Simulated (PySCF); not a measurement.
## Run report: CH6O3Si, geometry relaxation

- system: CH6O3Si
- method: PBE0-D3(BJ)/def2-SVP geometry optimisation from a GFN2-xTB Hessian, gas phase (PySCF 2.14.0)

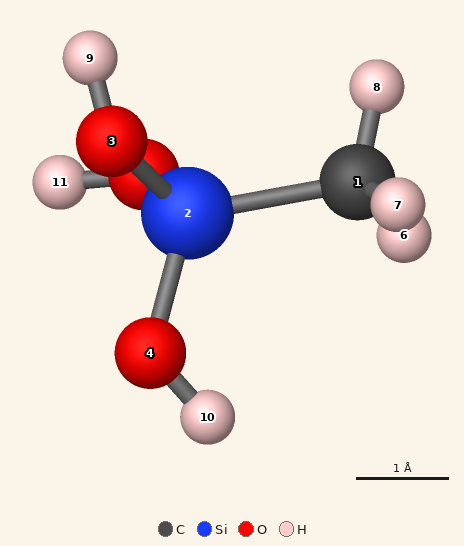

Fig. 1: The starting structure (ball-and-stick view, seen at a tilt; atoms are numbered from 1 in the order of the input). Bond lengths as drawn: C–H 1.08 to 1.09 Å, C–Si 1.89 Å, H–O 0.95 Å and O–Si 1.63 to 1.64 Å.

## Input file
```
{"job": {"kind": "geom", "xc": "PBE0", "basis": "def2-SVP", "d3": "d3bj", "grid": 1, "maxiter": 40}, "charge": 0, "multiplicity": 1}
C      1.435802     0.002641     0.000453
Si    -0.425383     0.016976     0.334109
O     -0.994989     1.421087     0.928175
O     -0.907687    -0.989592     1.518636
O     -1.086149    -0.361395    -1.114437
H      1.769220    -0.968723    -0.348685
H      1.994137     0.241184     0.900200
H      1.707853     0.726576    -0.760145
H     -1.165225     2.146765     0.336201
H     -0.376456    -1.749484     1.734064
H     -2.034950    -0.415765    -1.198214
```

The first line tells a small driver script what to run in PySCF; the rest is the geometry in Å.

Run as:
```bash
OMP_NUM_THREADS=1 python <driver script> task.json out
```

## Log
```
step      E/eV     max force
  0    -15138.54197   1.3022
  1    -15138.63403   0.5634
  2    -15138.63478   0.3440
  3    -15138.63698   0.5662
  4    -15138.64211   0.2763
  5    -15138.61220   1.7435
  6    -15138.64415   0.1193
  7    -15138.64447   0.3177
  8    -15138.64533   0.0574
  9    -15138.64561   0.0251
```

## Trajectory as extended XYZ (Å, eV, eV/Å), 10 frames, from step=0 to step=9
```
11
Properties=species:S:1:pos:R:3:forces:R:3 step=0 energy=-15138.54197
C     1.4358    0.0026    0.0005   -1.0160  -0.0290   0.3980
Si   -0.4254    0.0170    0.3341    1.2600  -0.0840  -0.3180
O    -0.9950    1.4211    0.9282   -0.2610   0.7590   0.4100
O    -0.9077   -0.9896    1.5186   -0.2920  -0.4980   0.6070
O    -1.0861   -0.3614   -1.1144    0.0480  -0.0580  -0.7570
H     1.7692   -0.9687   -0.3487    0.1140  -0.5450  -0.2060
H     1.9941    0.2412    0.9002    0.2580   0.1460   0.4690
H     1.7079    0.7266   -0.7601    0.0530   0.3970  -0.4060
H    -1.1652    2.1468    0.3362   -0.0060   0.3030  -0.2870
H    -0.3765   -1.7495    1.7341    0.2150  -0.3390   0.0250
H    -2.0349   -0.4158   -1.1982   -0.3730  -0.0530   0.0640
11
Properties=species:S:1:pos:R:3:forces:R:3 step=1 energy=-15138.63403
C     1.4254    0.0083    0.0313   -0.3580   0.0000   0.0710
Si   -0.4205    0.0367    0.3381    0.4640  -0.0400  -0.1450
O    -0.9700    1.4805    0.9123   -0.0740   0.2560   0.1230
O    -0.8794   -1.0192    1.5175    0.1370  -0.4890   0.2440
O    -1.1234   -0.3127   -1.1206   -0.4950  -0.1300  -0.2120
H     1.7682   -0.9833   -0.2880    0.0090  -0.1580  -0.0510
H     1.9799    0.2840    0.9357    0.0380   0.0520   0.1470
H     1.7036    0.7143   -0.7602    0.0050   0.1090  -0.1160
H    -1.1280    2.1717    0.2653    0.0190  -0.0190  -0.0290
H    -0.3602   -1.8301    1.6086   -0.1960   0.3370  -0.0750
H    -2.0794   -0.4801   -1.1097    0.4510   0.0820   0.0420
11
Properties=species:S:1:pos:R:3:forces:R:3 step=2 energy=-15138.63478
C     1.4072   -0.0022    0.0376    0.0330  -0.0450   0.0190
Si   -0.4316    0.0143    0.3226    0.0540  -0.0370  -0.0310
O    -0.9728    1.4624    0.9232   -0.0200   0.0130   0.0280
O    -0.9057   -1.1038    1.4520    0.2510  -0.1040   0.0680
O    -1.1392   -0.2831   -1.1518    0.0380   0.0220   0.0020
H     1.7707   -1.0086   -0.2333   -0.0420   0.0730   0.0120
H     1.9506    0.3311    0.9386   -0.0700  -0.0280  -0.0770
H     1.6774    0.6746   -0.7904   -0.0290  -0.0360   0.0580
H    -1.0973    2.1642    0.2779    0.0130  -0.0570   0.0150
H    -0.2501   -1.7717    1.6920   -0.2290   0.2300  -0.1140
H    -2.0931   -0.4068   -1.1381    0.0000  -0.0290   0.0180
11
Properties=species:S:1:pos:R:3:forces:R:3 step=3 energy=-15138.63698
C     1.4097    0.0091    0.0376    0.2160   0.0170  -0.0550
Si   -0.4151    0.0176    0.3436   -0.1680   0.0160   0.0240
O    -0.9801    1.4728    0.9132    0.0010  -0.0020  -0.1680
O    -0.8550   -1.0445    1.5381    0.0160   0.0540  -0.0230
O    -1.1242   -0.3468   -1.1194    0.5520   0.0940   0.0840
H     1.7696   -0.9951   -0.2484   -0.0280   0.0990   0.0290
H     1.9588    0.3346    0.9386   -0.0710  -0.0540  -0.1000
H     1.6702    0.6966   -0.7869   -0.0250  -0.0820   0.0910
H    -1.1048    2.1522    0.2411    0.0300  -0.1120   0.1200
H    -0.3362   -1.8510    1.5982   -0.0190   0.0320  -0.0270
H    -2.0768   -0.3754   -1.1253   -0.5020  -0.0620   0.0250
11
Properties=species:S:1:pos:R:3:forces:R:3 step=4 energy=-15138.64211
C     1.4148    0.0098    0.0333    0.0630   0.0130  -0.0500
Si   -0.4119    0.0316    0.3335   -0.1100   0.0650   0.0450
O    -0.9766    1.4903    0.8867    0.0250  -0.0280  -0.0530
O    -0.8631   -1.0030    1.5452   -0.1340   0.1990  -0.0220
O    -1.1208   -0.3571   -1.1210   -0.1830  -0.0050   0.0490
H     1.7415   -0.9545   -0.3866    0.0030   0.0080   0.0160
H     1.9604    0.1884    0.9719    0.0140   0.0070  -0.0040
H     1.7041    0.7950   -0.6835   -0.0010  -0.0290   0.0180
H    -1.1007    2.1659    0.2151    0.0080  -0.0070   0.0050
H    -0.3544   -1.8085    1.6160    0.1360  -0.2400   0.0150
H    -2.0771   -0.4876   -1.0803    0.1790   0.0150  -0.0180
11
Properties=species:S:1:pos:R:3:forces:R:3 step=5 energy=-15138.61220
C     1.4211    0.0211    0.0325   -0.1630  -0.0140   0.0530
Si   -0.4096    0.0374    0.3445    0.0780   0.0090  -0.0260
O    -0.9779    1.4897    0.8937    0.0030   0.0210   0.0990
O    -0.8508   -0.9844    1.5710    0.7210  -1.5850  -0.0880
O    -1.1177   -0.3654   -1.1051   -0.2810  -0.0490   0.0070
H     1.7631   -0.9646   -0.3090    0.0280  -0.1030  -0.0350
H     1.9628    0.2767    0.9513    0.0690   0.0350   0.0980
H     1.6959    0.7489   -0.7403    0.0370   0.0950  -0.1050
H    -1.0830    2.1750    0.2328   -0.0030   0.0990  -0.0930
H    -0.4113   -1.8763    1.5237   -0.7350   1.4630   0.1120
H    -2.0765   -0.4879   -1.0648    0.2470   0.0290  -0.0210
11
Properties=species:S:1:pos:R:3:forces:R:3 step=6 energy=-15138.64415
C     1.4132    0.0124    0.0341   -0.1130  -0.0100   0.0370
Si   -0.4186    0.0301    0.3406    0.0650  -0.0230  -0.0250
O    -0.9785    1.4861    0.8961   -0.0110   0.0340   0.0180
O    -0.8677   -1.0212    1.5380   -0.0200   0.0430   0.0280
O    -1.1237   -0.3476   -1.1158    0.0520   0.0170  -0.0460
H     1.7513   -0.9664   -0.3325    0.0180  -0.0820  -0.0270
H     1.9616    0.2463    0.9561    0.0390   0.0230   0.0740
H     1.6910    0.7578   -0.7229    0.0170   0.0640  -0.0710
H    -1.0853    2.1699    0.2298    0.0040  -0.0140   0.0060
H    -0.3505   -1.8268    1.6034    0.0140  -0.0330  -0.0090
H    -2.0766   -0.4703   -1.0965   -0.0670  -0.0190   0.0170
11
Properties=species:S:1:pos:R:3:forces:R:3 step=7 energy=-15138.64447
C     1.4146    0.0139    0.0342    0.0000  -0.0140   0.0360
Si   -0.4171    0.0351    0.3368    0.0580  -0.0350  -0.0040
O    -0.9642    1.4862    0.9158   -0.0010  -0.0250   0.0790
O    -0.8767   -1.0310    1.5178    0.0120  -0.0040   0.0160
O    -1.1264   -0.3154   -1.1250   -0.3100  -0.0680  -0.0150
H     1.7654   -0.9860   -0.2673   -0.0100   0.0180   0.0000
H     1.9584    0.3141    0.9437   -0.0140  -0.0100  -0.0270
H     1.6861    0.7134   -0.7713   -0.0010  -0.0020  -0.0020
H    -1.0829    2.1730    0.2574   -0.0150   0.0670  -0.0640
H    -0.3635   -1.8408    1.5759   -0.0120   0.0140  -0.0130
H    -2.0776   -0.4922   -1.0876    0.2950   0.0580  -0.0060
11
Properties=species:S:1:pos:R:3:forces:R:3 step=8 energy=-15138.64533
C     1.4139    0.0131    0.0355    0.0360  -0.0020  -0.0170
Si   -0.4156    0.0302    0.3376   -0.0340   0.0100   0.0100
O    -0.9713    1.4849    0.9053    0.0060  -0.0110  -0.0090
O    -0.8678   -1.0245    1.5322    0.0340  -0.0290   0.0030
O    -1.1272   -0.3363   -1.1208    0.0520   0.0190   0.0150
H     1.7611   -0.9783   -0.2965   -0.0060   0.0150   0.0060
H     1.9592    0.2847    0.9527   -0.0130  -0.0070  -0.0180
H     1.6882    0.7354   -0.7497   -0.0060  -0.0180   0.0140
H    -1.0868    2.1673    0.2393   -0.0010   0.0060  -0.0010
H    -0.3583   -1.8377    1.5843   -0.0310   0.0330  -0.0090
H    -2.0792   -0.4686   -1.0895   -0.0380  -0.0150   0.0060
11
Properties=species:S:1:pos:R:3:forces:R:3 step=9 energy=-15138.64561
C     1.4146    0.0129    0.0348   -0.0080   0.0020   0.0000
Si   -0.4152    0.0335    0.3393   -0.0020  -0.0010  -0.0020
O    -0.9699    1.4884    0.9062    0.0050  -0.0050  -0.0030
O    -0.8689   -1.0226    1.5318    0.0130  -0.0010   0.0090
O    -1.1242   -0.3328   -1.1197   -0.0250   0.0020  -0.0010
H     1.7579   -0.9775   -0.3012    0.0010  -0.0120  -0.0020
H     1.9609    0.2791    0.9517    0.0090   0.0040   0.0090
H     1.6893    0.7369   -0.7474    0.0010   0.0030  -0.0070
H    -1.0907    2.1695    0.2397    0.0010   0.0000   0.0010
H    -0.3624   -1.8372    1.5827   -0.0130   0.0100  -0.0080
H    -2.0751   -0.4801   -1.0876    0.0180  -0.0020   0.0040
```

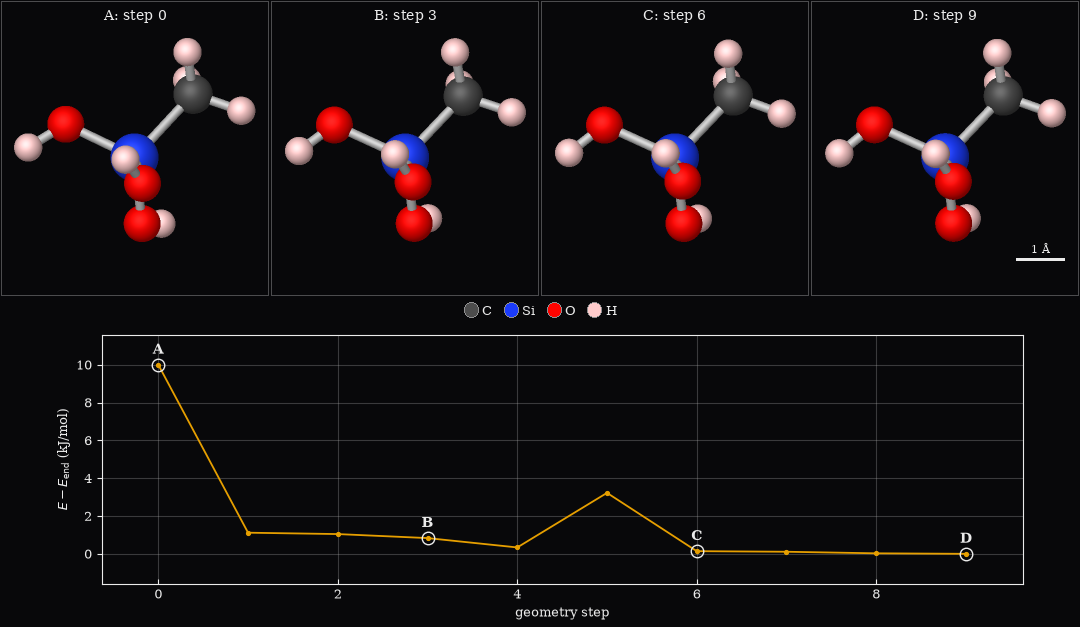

Fig. 2: Frames of the relaxation (ball-and-stick view, seen at a tilt) above the curves, on which the letters mark them (steps are counted from 0).

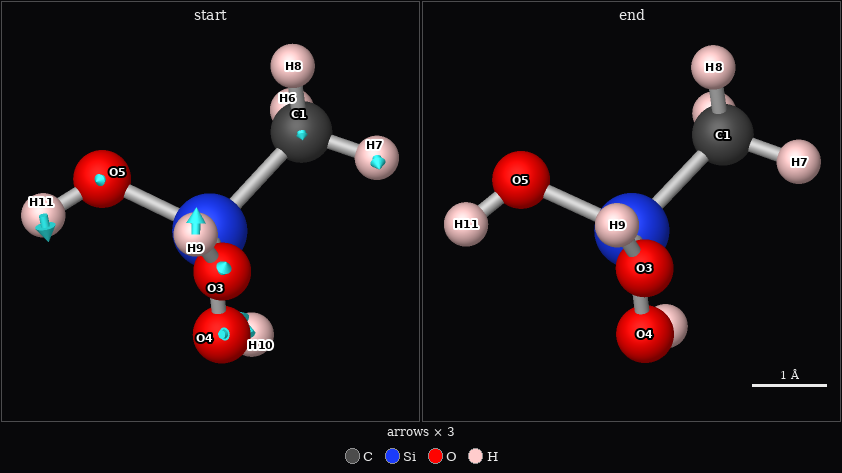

Fig. 3: Before (left) and after (right) the relaxation, at one scale (ball-and-stick view, seen at a tilt). The teal arrows give the displacements, magnified 3 times. The energy falls by 10.00 kJ/mol in 9 geometry steps. Largest force component: 1.3 eV/Å at the start, 0.025 eV/Å at the end. The largest move after the best rigid fit is that of H10, 0.18 Å. By element the largest moves are H 0.18 Å, O 0.08 Å, C 0.04 Å, Si 0.02 Å. Distances before and after: C1–Si2 1.891 → 1.855 Å, Si2–O3 1.628 → 1.657 Å, Si2–O5 1.636 → 1.663 Å, C1–H6 1.085 → 1.101 Å. Among the angles that change: Si2–O5–H11 119.5° → 115.2°, Si2–O4–H10 119.5° → 115.8°, O3–Si2–O4 99.5° → 102.8°. (Atoms are counted from 1 in the order of the input.)

## Results in brief

| quantity | value |
| --- | --- |
| outcome | converged |
| total energy | −556.334969 hartree |
| hardware | 1 CPU thread, shared host |
| wall time | 34 s |
| peak memory | 0.4 GiB |

Hardware: one thread of Arm Neoverse V1. The machine was shared with other jobs.
